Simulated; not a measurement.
# CoAl/LiF/CoAl, plane by plane

A film of LiF between CoAl on both sides, with empty space beyond the electrodes. The picture shows the structure after relaxing the atoms with PBE.

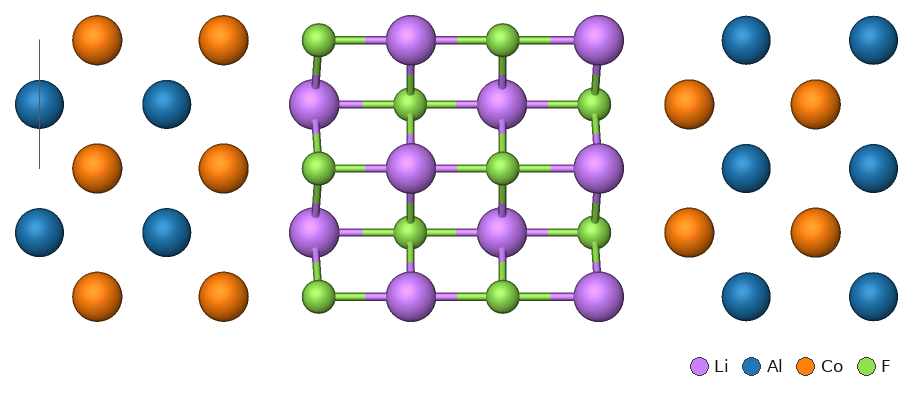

LiF has the rock-salt structure here. Left to right the picture shows four planes of CoAl, four planes that hold Li and F, and four planes of CoAl. From its first to its last plane the LiF film measures 6.22 Å. On both sides the electrode's nearest plane stands 2.06 Å away. To share one net in the plane, the materials are stretched (+) or compressed (−) along the interface: LiF by −1.0 %.

| plane | atoms | distance to the next (Å) |
| --- | --- | --- |
| 1 | 1 Al | 1.28 |
| 2 | 1 Co | 1.54 |
| 3 | 1 Al | 1.26 |
| 4 | 1 Co | 2.06 |
| 5 | 1 F and 1 Li | 2.09 |
| 6 | 1 F and 1 Li | 2.04 |
| 7 | 1 F and 1 Li | 2.09 |
| 8 | 1 F and 1 Li | 2.06 |
| 9 | 1 Co | 1.26 |
| 10 | 1 Al | 1.54 |
| 11 | 1 Co | 1.28 |
| 12 | 1 Al |  |

Cost of the run (relaxation of atoms, PBE, LiAlCoF, 16 atoms, k-mesh 8×8×1, cutoff 420 eV): 1.7 min of wall time on 4 threads of Intel Xeon at 2.50GHz (Skylake/Cascade Lake), shared host.
